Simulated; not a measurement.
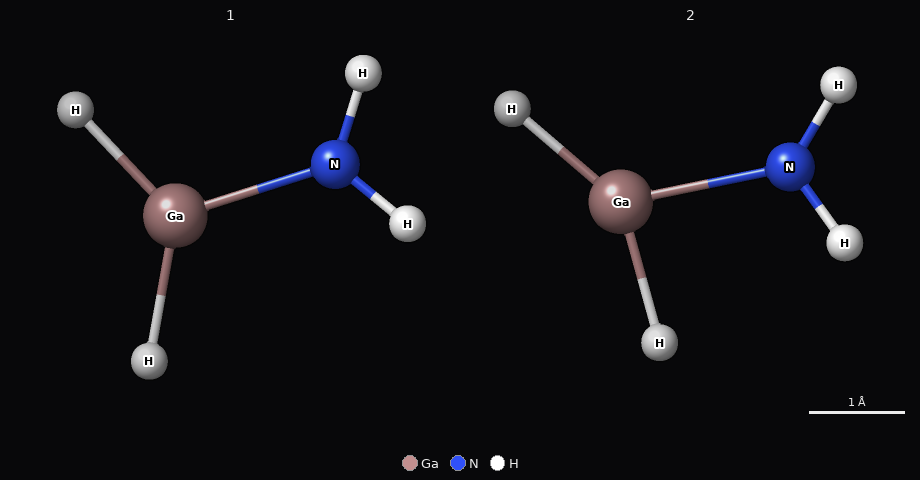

Two geometries of GaNH4, drawn at one scale. One is the start of a relaxation, the other its converged end. The picture is a ball-and-stick view, seen at a tilt.

Level of theory: RKS BHLYP/def2-SVP. (no spin polarisation; force threshold 0.03 eV/Å; at most 50 steps)

Which one is relaxed?

Answer. Structure 1 is the relaxed one. The run was meant to prepare an end point of a later path (reaction) calculation, from a guessed geometry; whether the relaxed structure still is that end point isn't judged here. After 5 geometry steps the energy has fallen by 12.7 kcal/mol. Largest force component: 1.7 eV/Å at the start, 0.0048 eV/Å at the end. The largest move after the best rigid fit is that of an H atom, 0.58 Å. Largest moves by element: H 0.58 Å, Ga 0.22 Å, N 0.07 Å. Near-neighbour distances that change, for instance: Ga–N 1.863 → 1.808 Å, Ga–H 1.535 → 1.559 Å. Bond angles that change, for instance: N–Ga–H 85.1° → 117.1°, H–Ga–H 145.9° → 125.7°, N–Ga–H 129.0° → 117.1°. The run took 11 s on 1 thread of Arm Neoverse V2, on a shared host, peak memory 0.12 GiB.
